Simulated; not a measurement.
# Structure of BeSe

BeSe, hexagonal, space group P6₃mc (No. 186), a = 3.616 Å and c = 5.962 Å. This is the relaxed structure, by PBEsol.

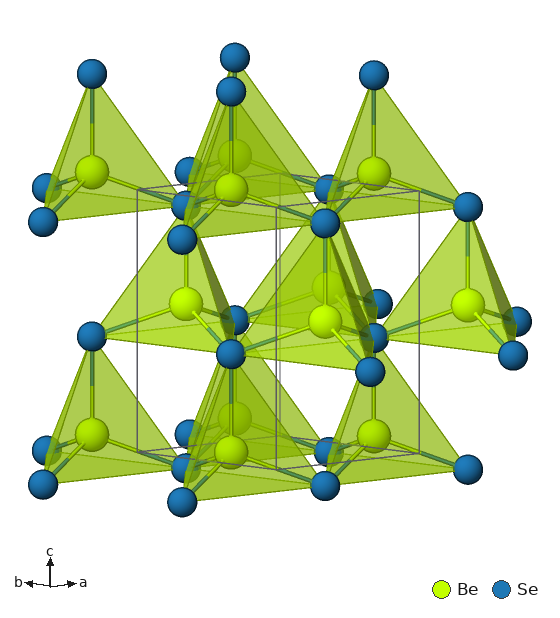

The Be atoms sit inside the shaded polyhedra. Thin lines mark the conventional cell. Atoms beyond the cell are drawn where they complete the neighbours of those inside.

Around each Be lie four Se, at the corners of a tetrahedron, 2.22–2.23 Å away. The BeSe₄ tetrahedra share corners with one another. Each Se is bound to four Be. The bonds link all atoms into one three-dimensional net.

With 2 formula units in a cell of 67.5 Å³ the density is 4.33 g/cm³. This arrangement was built for the calculation; it isn't taken from a measured crystal.

Measured cost: 2.8 s on 4 threads of Arm Neoverse V2, shared host (cell relaxation, PBEsol, BeSe, 4 atoms, k-mesh 6×6×4, cutoff 420 eV).
